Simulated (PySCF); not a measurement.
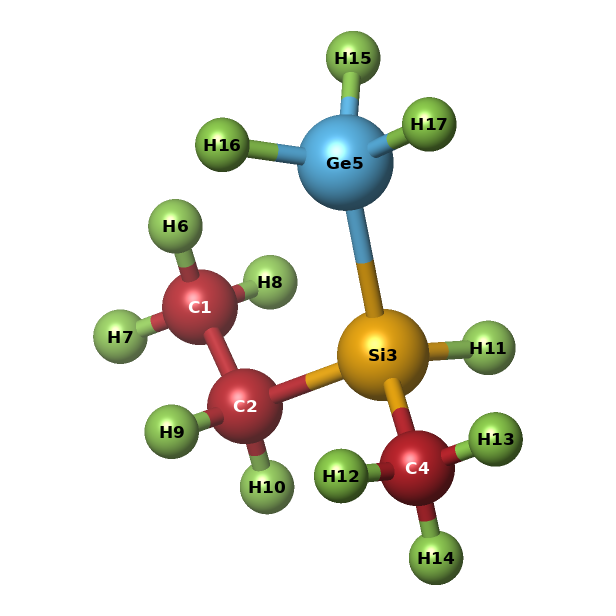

The geometry was computed by an optimisation with GFN2-xTB. No frequency run is at hand to confirm it as a minimum. Method: B3LYP/pcJ-1 (pcSseg-1 on Ge) indirect spin-spin coupling, non-relativistic, gas phase (PySCF 2.14.0). Isotopes: 13C, 1H, 29Si.

Give the spin–spin coupling constants of these pairs, with the number of bonds between them: C2/Si3, Si3/C4, C1/Si3, Si3/H17, Si3/H13, Si3/H14, Si3/H16, Si3/H10, Si3/H8, Si3/H6.

| pair | bonds apart | J (Hz) |
| --- | --- | --- |
| C2, Si3 | 1 | −47.9 |
| Si3, C4 | 1 | −43.9 |
| C1, Si3 | 2 | 1.0 |
| Si3, H17 | 2 | −11.5 |
| Si3, H13 | 2 | 5.6 |
| Si3, H14 | 2 | 4.7 |
| Si3, H16 | 2 | −9.9 |
| Si3, H10 | 2 | 3.6 |
| Si3, H8 | 3 | −4.1 |
| Si3, H6 | 3 | −4.9 |

The geometry is semi-empirical. Around Ge, Si such bond lengths and angles can be off by a tenth of an ångström or more and by several degrees, and values that hang on the shape move with them.

Run time: the PySCF run behind this (17 atoms in its input) took 3.4 min of wall time on one thread of AMD EPYC, with a peak memory of 1.2 GiB. The host was shared, so the time is rough.
